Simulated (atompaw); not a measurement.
# Pseudopotential generation for Eu

System: europium (Eu, Z = 63), core [Kr] 4d10, reference valence 4f7 5s2 5p6 5d0 6s2 6p0, valence charge 17.
Method: PAW (atompaw) potential, PBE, scalar-relativistic, made with atompaw 4.2.0.5.

### Results in brief

- outcome: generated
- cutoffs needed: 230 Ry and over 300 Ry (the cutoffs, on a coarse ladder, from which the occupation-weighted sum of valence levels, in a spherical-Bessel basis at the reference potential, stays within 10 and 1 mRy of its value at 400 Ry); ghost states and empty shells don't enter this sum
- ghost test: no ghost state below the valence levels in the s, p, d, f channels (spherical-Bessel basis up to 400 Ry, 20 bohr box)
- lowest eigenvalue of the overlap operator S in a Bessel basis (separate test): 0.1 (p channel)
- overlap eigenvalues printed by atompaw (projector basis): 0.116, 0.307, 1.74, 2.05, 48.1, 51.2, 63.3, 1.11e+04
- share of each valence orbital outside the PAW sphere: 5s 1 %, 6s 82 %, 5p 3 %, 6p 95 %, 5d 51 %, 4f 2 %
- range over which the phases arctan(r u′/u) at the test radius agree within 0.05 rad (a looser test near the poles than one of phase shifts): s: up to about 1.3 Ry; p: up to about 4.7 Ry; d: over the whole range computed; f: up to about 5.0 Ry
- valence energy, all-electron and PAW: −641.9692 and −641.9829 Ry
- hardware: 1 CPU thread, shared host
- wall time: 49 s

### Remarks

The scattering phases part by more than π/2 and stay apart in s from about 3.2 Ry: a level there is either far displaced or one that only the pseudo-atom has. The PAW valence energy misses the all-electron one by 14 mRy, where the two should agree.

### The input
```
Eu 63
GGA-PBE scalarrelativistic loggrid 2001 logderivrange -5 5 251
6 6 5 4 0 0
6 1 0
5 2 0
4 3 7
0 0 0
c
c
c
c
v
v
c
c
c
v
v
c
c
v
v
3
2.95 2.45 2.55 2.35
n
n
y
3.54
n
y
1.15
n
custom rrkj vanderbiltortho besselshape
4 0 troulliermartins
2.30
2.95
1.95
2.75
2.95
2.95
0.90
0.90
```

The lines that ask for output files, and the closing END, are left off the end of the input.

Command:
```bash
atompaw < Eu.input > Eu.log
```

### Output
```
 Completed calculations for Eu (AE)

 Exchange-correlation type: GGA, Perdew-Burke-Ernzerhof

 Radial integration grid is logarithmic
 r0 =   1.0731559E-04 h =   6.7608823E-03   n =      2001 rmax =   8.0000000E+01

 Scalar relativistic calculation

 AEatom converged in  80 iterations
   nz     =  63.00
   delta  =       1.096533283521E-14

 All Electron Orbital energies:
  n  l      occupancy      energy
  1  0      2.0000000E+00 -3.5552369E+03
  2  0      2.0000000E+00 -5.8381155E+02
  3  0      2.0000000E+00 -1.2847026E+02
  4  0      2.0000000E+00 -2.5504126E+01
  5  0      2.0000000E+00 -3.2829143E+00
  6  0      2.0000000E+00 -2.6631596E-01
  2  1      6.0000000E+00 -5.2011919E+02
  3  1      6.0000000E+00 -1.0865212E+02
  4  1      6.0000000E+00 -1.8986348E+01
  5  1      6.0000000E+00 -1.7474244E+00
  6  1      0.0000000E+00 -8.7942254E-02
  3  2      1.0000000E+01 -8.2172163E+01
  4  2      1.0000000E+01 -9.9096481E+00
  5  2      0.0000000E+00 -1.1449601E-01
  4  3      7.0000000E+00 -1.9978215E-01

 Total energy
   Total                    :   -21688.12667885479095

 ---
 Completed calculations for Eu (SC)

 Exchange-correlation type: GGA, Perdew-Burke-Ernzerhof

 Radial integration grid is logarithmic
 r0 =   1.0731559E-04 h =   6.7608823E-03   n =      2001 rmax =   8.0000000E+01

 Scalar relativistic calculation

 SCatom converged in   4 iterations
   nz     =  63.00
   delta  =       8.052536701512E-15

 Valence Electron Orbital energies:
  n  l      occupancy      energy
   5  0      2.0000000E+00 -3.2829143E+00
   6  0      2.0000000E+00 -2.6631596E-01
   5  1      6.0000000E+00 -1.7474244E+00
   6  1      0.0000000E+00 -8.7942257E-02
   5  2      0.0000000E+00 -1.1449601E-01
   4  3      7.0000000E+00 -1.9978215E-01

 Total energy
   Total                    :   -21688.12667885708288
   Valence                  :     -641.96920147841911

 PAW parameters:
       lmax =            3
         rc =    2.9525850421285567
        irc =         1513
   rc_shape =    2.4599228096074444
    rc_vloc =    2.5617663454677957
    rc_core =    2.3621279143784335
   Vloc: Norm-conserving Troullier-Martins with l= 4;e=   0.0000E+00
   Projector type: RRKJ pseudization + Vanderbilt ortho.
   Bessel compensation charge shape zeroed at   2.4599E+00

 Number of basis functions     8
 No.   n  nodes  l      Energy         Cp coeff         Occ
  1    5    4    0   -0.3282914E+01  0.4245896E+00  0.2000000E+01
  2    6    5    0   -0.2663160E+00  0.6986852E+01  0.2000000E+01
  3    5    3    1   -0.1747424E+01 -0.3863450E+01  0.6000000E+01
  4    6    4    1   -0.8794226E-01 -0.1244116E+02  0.0000000E+00
  5    5    2    2   -0.1144960E+00  0.3014893E+01  0.0000000E+00
  6  999    3    2    0.3540000E+01  0.3193392E+00  0.0000000E+00
  7    4    0    3   -0.1997822E+00 -0.2268326E+02  0.7000000E+01
  8  999    1    3    0.1150000E+01 -0.1062564E+03  0.0000000E+00

 Eigenvalues of overlap operator (in the basis of projectors):
    1        1.16391108E-01
    2        3.07498247E-01
    3        1.73984076E+00
    4        2.05443009E+00
    5        4.81479800E+01
    6        5.11733505E+01
    7        6.32951917E+01
    8        1.11011092E+04

 Orbital leakage outside PAW augmentation regions
   orb  is_core?  %out_of_sphere
   1 0    T           0.00
   2 0    T           0.00
   3 0    T           0.00
   4 0    T           0.00
   5 0    F           0.51
   6 0    F          81.87
   2 1    T           0.00
   3 1    T           0.00
   4 1    T           0.00
   5 1    F           2.88
   6 1    F          95.37
   3 2    T          -0.00
   4 2    T           0.00
   5 2    F          50.77
   4 3    F           1.59

 Summary of PAW energies
   Total valence energy     :   -641.98293519262290
   Smooth energy            :    114.80039296958854
   One center               :   -756.78332816221143
   Smooth kinetic           :    143.39942269875931
   Vloc energy              :    -13.18285381279052
   Smooth exch-corr         :    -22.04226007415137
   One-center xc            :   -461.94785583811114
```

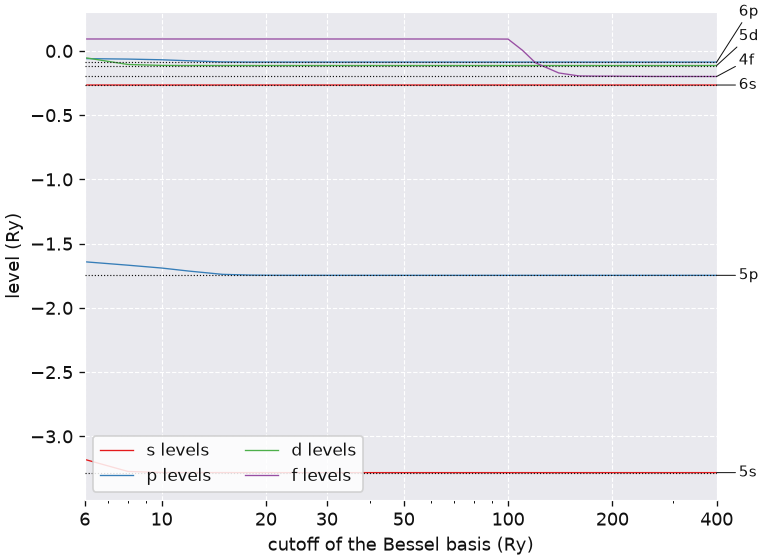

*The pseudo-atom Hamiltonian at the reference potential is diagonalised in spherical Bessel functions (20 bohr box) up to the cutoff. Curves: the lowest levels of each channel that holds a bound state. Dotted lines: the all-electron valence levels.*

- Ghost states: no ghost state below the valence levels in the s, p, d, f channels. The curves of the valence states settle on the dotted lines.
- All-electron valence levels: 5s: -3.3 Ry; 6s: -0.27 Ry; 5p: -1.75 Ry; 6p: -0.09 Ry; 5d: -0.11 Ry; 4f: -0.20 Ry.

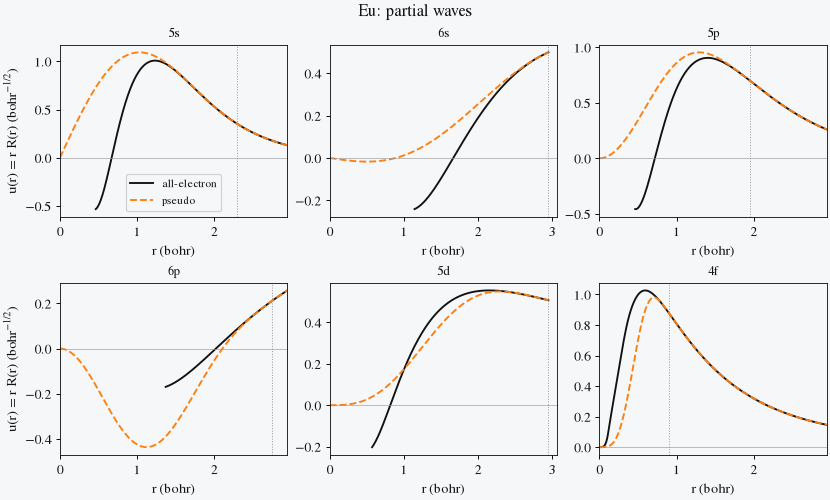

*All-electron valence functions (solid) with their pseudo partners (dashed). Dotted lines mark the matching radii. The innermost oscillations of some all-electron curves aren't drawn.*

Pseudo-waves: 5s has no node; 6s has a node at about 0.9 bohr; 5p has no node; 6p has a node at about 2.1 bohr; 5d has no node; 4f has no node. A node in 6s and 6p is allowed, since a lower shell of the same l is also in the valence.

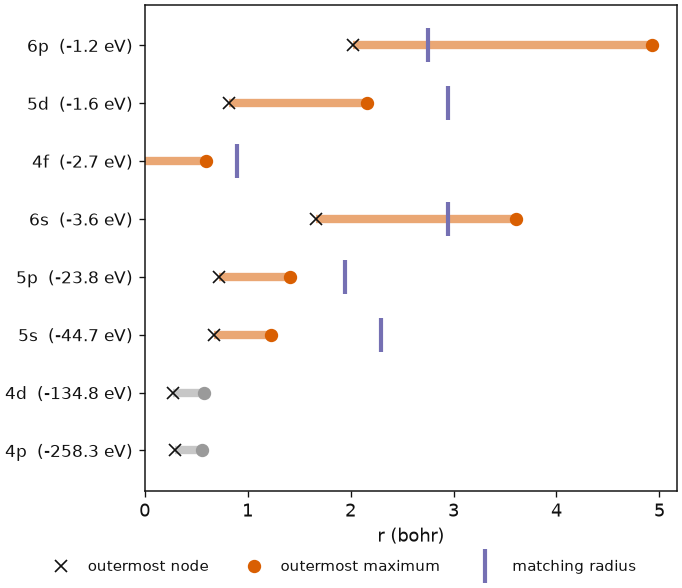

*Outer shells of the all-electron reference atom: each bar runs from the outermost node (or the nucleus) to the outermost maximum of u(r); the tick is the radius chosen for the pseudo-wave. Shells without a tick have no pseudo-wave of their own. Levels, nodes and maxima are from ld1.x, scalar-relativistic.*

- Radii against the shells: 5s: 2.30 bohr, outside the maximum; 5p: 1.95 bohr, outside the maximum; 6s: 2.95 bohr, between node and maximum; 4f: 0.90 bohr, outside the maximum; 5d: 2.95 bohr, outside the maximum; 6p: 2.75 bohr, between node and maximum.

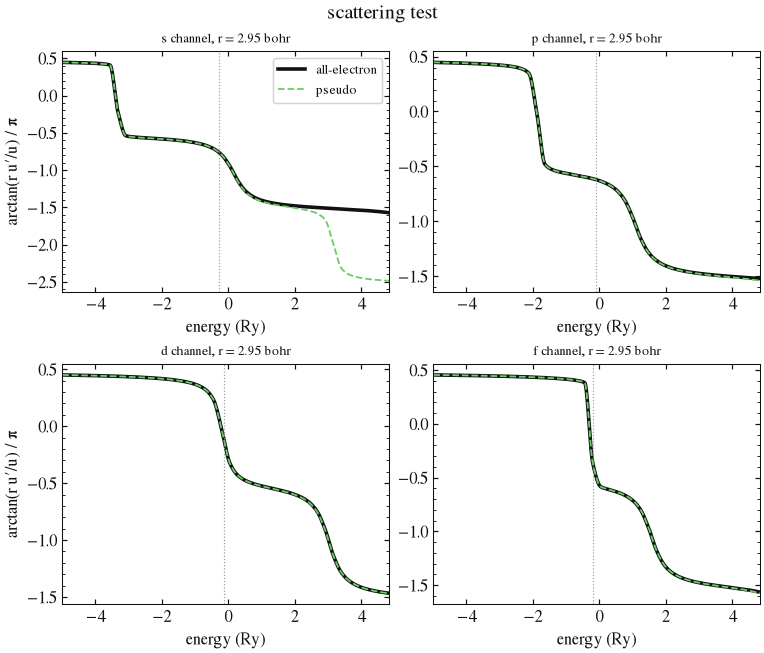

*Unwrapped phase arctan(r u′/u) in units of π against energy, all-electron (solid) and pseudo (dashed); the pseudo phase is matched to the all-electron one at the reference energy. Here u = r R(r). A near-vertical step is a level narrower than the spacing of the points behind the curves. The dotted line marks the reference energy of the channel.*

- Range over which the phases agree within 0.05 rad: s: up to about 1.3 Ry; p: up to about 4.7 Ry; d: over the whole range drawn; f: up to about 5.0 Ry.
- First channel to depart above its reference energy: the s channel: its phase error passes 0.05 rad 1.5 Ry above its reference energy, against 4.8 Ry for p.
- Ghost states: Going away from the reference energies, the phases part by more than π/2 in: s at about 3.2 Ry (above its reference energy, pseudo phase lower). Such a step is either a state that only one of the two atoms has or an ordinary level shifted in energy. The separate test gives: no ghost state below the valence levels in the s, p, d, f channels.
